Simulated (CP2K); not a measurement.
# CaCl (calcium monochloride) at UPBE/cc-pVTZ

What is the energy change on altering one bond length of CaCl (calcium monochloride) at UPBE/cc-pVTZ? 

Program for the calculation: CP2K 2026.2.

2 further runs of the same task are left out: 2 that didn't finish.

## (1) Starting point

CaCl: 2 atoms, total charge 0, spin state doublet. SMILES: `[Cl][Ca]`. The coordinates come from a PBE0-D4/def2-TZVP relaxation.

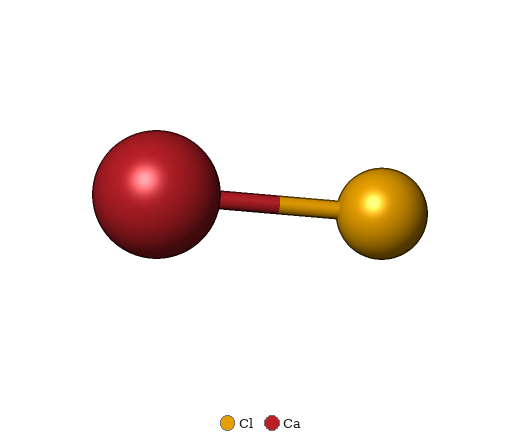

Viewed from a chosen angle; chlorine amber, calcium red.

## (2) A single-point energy at UPBE/cc-pVTZ

The input, calc.inp:

```
&GLOBAL
  PROJECT_NAME calc
  RUN_TYPE ENERGY
  PRINT_LEVEL MEDIUM
&END GLOBAL

&FORCE_EVAL
  METHOD QUICKSTEP
  &DFT
    BASIS_SET_FILE_NAME ./cc_pvtz.basis
    POTENTIAL_FILE_NAME POTENTIAL
    CHARGE 0
    MULTIPLICITY 2
    SPIN_POLARIZED T
    &QS
      METHOD GAPW
      EPS_DEFAULT 1.0E-10
    &END QS
    &MGRID
      CUTOFF 280
      REL_CUTOFF 50
      NGRIDS 4
    &END MGRID
    &POISSON
      PERIODIC NONE
      POISSON_SOLVER MULTIPOLE
    &END POISSON
    &SCF
      SCF_GUESS ATOMIC
      EPS_SCF 1.0E-06
      MAX_SCF 30
      &OT ON
        MINIMIZER DIIS
        PRECONDITIONER FULL_ALL
      &END OT
      &OUTER_SCF
        EPS_SCF 1.0E-06
        MAX_SCF 10
      &END OUTER_SCF
    &END SCF
    &XC
      &XC_FUNCTIONAL
        &GGA_X_PBE
        &END GGA_X_PBE
        &GGA_C_PBE
        &END GGA_C_PBE
      &END XC_FUNCTIONAL
    &END XC
    &PRINT
      &MOMENTS
        PERIODIC F
        REFERENCE COM
        MAX_MOMENT 1
      &END MOMENTS
      &MO_CUBES
        NLUMO 5
        NHOMO -1
        WRITE_CUBE F
      &END MO_CUBES
      &LOWDIN ON
      &END LOWDIN
      &HIRSHFELD OFF
      &END HIRSHFELD
    &END PRINT
  &END DFT
  &SUBSYS
    &CELL
      ABC [angstrom] 9.4 9.4 11.8
      PERIODIC NONE
    &END CELL
    &COORD
      Cl     0.000000     0.000000    -0.032760
      Ca     0.000000     0.000000     2.397140
    &END COORD
    &TOPOLOGY
      &CENTER_COORDINATES
      &END CENTER_COORDINATES
    &END TOPOLOGY
    &KIND Cl
      BASIS_SET cc-pVTZ
      POTENTIAL ALL
      LEBEDEV_GRID 194
      RADIAL_GRID 100
    &END KIND
    &KIND Ca
      BASIS_SET cc-pVTZ
      POTENTIAL ALL
      LEBEDEV_GRID 194
      RADIAL_GRID 100
    &END KIND
  &END SUBSYS
&END FORCE_EVAL
```

The run is started by

```console
OMP_NUM_THREADS=1 cp2k.psmp -i calc.inp -o calc.out
```

Log:

```text
CP2K| version string:                                       CP2K version 2026.2
[...]
 GLOBAL| Method name                                                        CP2K
[...]
 GLOBAL| Run type                                                         ENERGY
[...]
 DFT| Spin unrestricted (spin-polarized) Kohn-Sham calculation               UKS
 DFT| Multiplicity                                                             2
[...]
 DFT| Charge                                                                   0
[...]
 FUNCTIONAL| GGA_X_PBE:
[...]
 FUNCTIONAL| GGA_C_PBE:
[...]
 QS| Method:                                                                GAPW
[...]
 QS| Density cutoff [a.u.]:                                                140.0
[...]
 QS| Relative density cutoff [a.u.]:                                        25.0
[...]
                             - Atoms:                                          2
[...]
                             - Spherical basis functions:                     77
[...]
 Number of electrons:                                                         19
[...]
     1 OT DIIS     0.15E+00    1.6     0.16903272     -1113.4767612823 -1.11E+03
[...]
    17 OT DIIS     0.15E+00    1.7     0.00000067     -1137.4704300335 -8.33E-08
  *** SCF run converged in    17 steps ***
[...]
  Overlap energy of the core charge distribution:               0.00000000000004
  Self energy of the core charge distribution:               -488.17041795966128
  Core Hamiltonian energy:                                   -667.02963248675064
  Hartree energy:                                              85.61210165885331
  Exchange-correlation energy:                                -10.46675474921019
[...]
                     Mulliken Population Analysis
 #  Atom  Element  Kind  Atomic population (alpha,beta) Net charge  Spin moment
       1     Cl       1         8.709415     8.708832    -0.418247     0.000583
       2     Ca       2        10.290585     9.291168     0.418247     0.999417
 # Total charge and spin       19.000000    18.000000     0.000000     1.000000
[...]
  Dipole moment [Debye]
    X=  0.8168253E-05 Y= -0.3800199E-05 Z=  0.3930213E+01  Total=      3.9302131
[...]
 HOMO - LUMO gap [eV] :    3.998730
 ENERGY| Total FORCE_EVAL ( QS ) energy [hartree]          -1137.470430033510183
[...]
```

Run time: 82 s. Hardware: 1 thread of Arm Neoverse V2, shared host; peak memory 0.69 GiB.

## (3) The distorted shape at the same level

The input, job.inp:

```
&global
   project job
   run_type ENERGY
   print_level MEDIUM
&end global

&force_eval
   method Quickstep
   &dft
      basis_set_file_name ./cc_pvtz.basis
      potential_file_name POTENTIAL
      multiplicity 2
      uks T
      ! Quickstep
      &qs
         method GAPW
         eps_default 1.0E-10
      &end qs
      &mgrid
         cutoff 280
         rel_cutoff 50
         ngrids 4
      &end mgrid
      ! isolated system
      &poisson
         periodic NONE
         poisson_solver MULTIPOLE
      &end poisson
      &scf
         scf_guess ATOMIC
         eps_scf 1.0E-06
         max_scf 30
         &ot
            minimizer DIIS
            preconditioner FULL_ALL
         &end ot
         &outer_scf
            eps_scf 1.0E-06
            max_scf 10
         &end outer_scf
      &end scf
      ! functional
      &xc
         &xc_functional
            &gga_x_pbe
            &end gga_x_pbe
            &gga_c_pbe
            &end gga_c_pbe
         &end xc_functional
      &end xc
      &print
         &moments
            periodic F
            reference COM
            max_moment 1
         &end moments
         &mo_cubes
            nlumo 1
            nhomo -1
            write_cube F
         &end mo_cubes
         &lowdin ON
         &end lowdin
         &hirshfeld OFF
         &end hirshfeld
      &end print
   &end dft
   &subsys
      &cell
         abc 9.4 9.4 13
         periodic NONE
      &end cell
      &coord
         UNIT bohr
         Cl     0.0000000     0.0000000    -2.3577357
         Ca     0.0000000     0.0000000     4.5299381
      &end coord
      &topology
         &center_coordinates
         &end center_coordinates
      &end topology
      &kind Cl
         basis_set cc-pVTZ
         potential ALL
         lebedev_grid 194
         radial_grid 100
      &end kind
      &kind Ca
         basis_set cc-pVTZ
         potential ALL
         lebedev_grid 194
         radial_grid 100
      &end kind
   &end subsys
&end force_eval
```

The run is started by

```console
OMP_NUM_THREADS=1 cp2k.psmp job.inp > job.out
```

Log:

```text
CP2K| version string:                                       CP2K version 2026.2
[...]
 GLOBAL| Method name                                                        CP2K
[...]
 GLOBAL| Run type                                                         ENERGY
[...]
 DFT| Spin unrestricted (spin-polarized) Kohn-Sham calculation               UKS
 DFT| Multiplicity                                                             2
[...]
 DFT| Charge                                                                   0
[...]
 FUNCTIONAL| GGA_X_PBE:
[...]
 FUNCTIONAL| GGA_C_PBE:
[...]
 QS| Method:                                                                GAPW
[...]
 QS| Density cutoff [a.u.]:                                                140.0
[...]
 QS| Relative density cutoff [a.u.]:                                        25.0
[...]
                             - Atoms:                                          2
[...]
                             - Spherical basis functions:                     77
[...]
 Number of electrons:                                                         19
[...]
     1 OT DIIS     0.15E+00    1.9     0.18774139     -1110.7210124668 -1.11E+03
[...]
    27 OT DIIS     0.15E+00    2.0     0.00000100     -1137.3973496304 -5.39E-08
  *** SCF run converged in    27 steps ***
[...]
  Overlap energy of the core charge distribution:               0.00000000000000
  Self energy of the core charge distribution:               -488.17041795966128
  Core Hamiltonian energy:                                   -667.28897905574672
  Hartree energy:                                              85.92640372067983
  Exchange-correlation energy:                                -10.38044940134226
[...]
                     Mulliken Population Analysis
 #  Atom  Element  Kind  Atomic population (alpha,beta) Net charge  Spin moment
       1     Cl       1         8.836384     8.750018    -0.586402     0.086366
       2     Ca       2        10.163616     9.249982     0.586402     0.913634
 # Total charge and spin       19.000000    18.000000     0.000000     1.000000
[...]
  Dipole moment [Debye]
    X=  0.2035810E-04 Y= -0.4137750E-04 Z=  0.9934280E+01  Total=      9.9342802
[...]
 HOMO - LUMO gap [eV] :    0.833410
 ENERGY| Total FORCE_EVAL ( QS ) energy [hartree]          -1137.397349630447707
[...]
```

It took 1.9 min on 1 thread of Arm Neoverse V2, shared host; peak memory 0.75 GiB.

## (4) What came out

At UPBE/cc-pVTZ:

```
                                                           quantity           value
                                          first shape: total energy  -1137.47043 Eh
                                         first shape: dipole moment          3.93 D
                    first shape: HOMO energy (highest over α and β)        -3.62 eV
                     first shape: LUMO energy (lowest over α and β)        -2.65 eV
                                                  first shape: ⟨S²⟩           0.750
                                      distorted shape: total energy  -1137.39735 Eh
                                     distorted shape: dipole moment          9.93 D
                distorted shape: HOMO energy (highest over α and β)        -4.66 eV
                 distorted shape: LUMO energy (lowest over α and β)        -3.89 eV
                                              distorted shape: ⟨S²⟩           0.751
energy change with the Cl1–Ca2 bond stretched from 2.430 to 3.645 Å        1.989 eV
```

With the Cl1–Ca2 bond stretched from 2.430 to 3.645 Å the energy rises by 1.99 eV (192 kJ/mol). The first shape isn't relaxed at this level, so the change isn't measured from a minimum.
